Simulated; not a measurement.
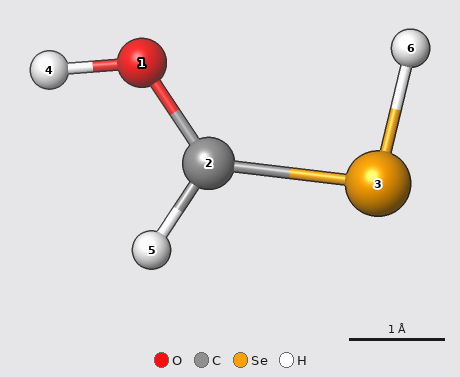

CH$_{3}$OSe (charge +1), before the relaxation. Style: ball-and-stick. Shown face on.

The run was meant to prepare an end point of a later path (torsion) calculation, from a guessed geometry; whether the relaxed structure still is that end point isn't judged here.

Method: RKS PBE0/def2-SVPD.

Input file:
```yaml
crystal:
  periodic: [false, false, false]
  atoms:
    - { symbol: O, position_ang: [-0.83169, -0.73896, -0.51267] }
    - { symbol: C, position_ang: [0.30413, -0.1648, -0.54416] }
    - { symbol: Se, position_ang: [1.60582, -0.22057, -1.78365] }
    - { symbol: H, position_ang: [-1.4226, -0.58868, 0.2519] }
    - { symbol: H, position_ang: [0.49072, 0.45886, 0.3331] }
    - { symbol: H, position_ang: [0.92151, -1.13051, -2.70648] }
total_charge: 1
basis:
  gaussian: { orbitals: def2-SVPD }
hamiltonian:
  xc: pbe0
relax:
  f_tol: 0.015
  max_steps: 40
```

Command:
```bash
dft run input.yaml --threads 2 --pin off --max-ram 3072MiB --backend cpu --events-out ev --progress --plain --runs-dir out
```

What does the optimiser find from here?

The energy falls by 2.44 kcal/mol in 5 accepted moves (6 points after the start). Largest force component: 1.2 eV/Å at the start, 0.0014 eV/Å at the end. The line search rejected the trial step at point 2 of the run, counted from 0. The atom that moves furthest after the best rigid fit is H6 (0.14 Å). By element the largest moves are H 0.14 Å, O 0.09 Å, C 0.05 Å, Se 0.01 Å. Near-neighbour distances that change, for instance: Se3–H6 1.466 → 1.480 Å, C2–H5 1.092 → 1.100 Å, C2–Se3 1.798 → 1.804 Å. Bond angles that change, for instance: O1–C2–Se3 130.5° → 122.8°, O1–C2–H5 113.0° → 120.1°, C2–O1–H4 119.3° → 115.0°. Cost: 15 s on 2 threads of AMD EPYC 7B13 (Zen 3), on a shared host, peak memory 0.25 GiB.

History of the run:

| step | E − E(0), kcal/mol | largest force component, eV/Å | note |
| --- | --- | --- | --- |
| 0 | 0.00 | 1.1711 |  |
| 1 | -1.87 | 0.7443 |  |
| 2 | -1.58 | 0.7607 | rejected |
| 3 | -2.40 | 0.1560 |  |
| 4 | -2.44 | 0.0700 |  |
| 5 | -2.44 | 0.0196 |  |
| 6 | -2.44 | 0.0014 |  |

The structure at the end:

```xyz
6

O    -0.7881   -0.7606   -0.5891
C     0.3187   -0.1309   -0.5037
Se    1.5952   -0.2224   -1.7753
H    -1.3950   -0.6300    0.1615
H     0.5271    0.5012    0.3727
H     0.8100   -1.1420   -2.6281
```

The end point in the same view:

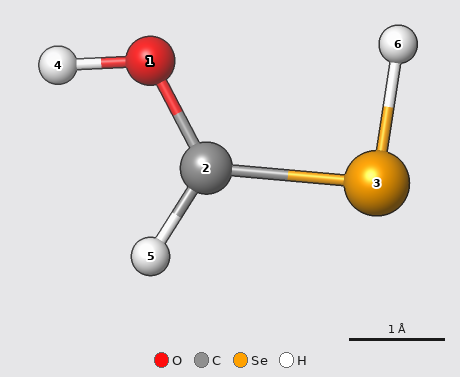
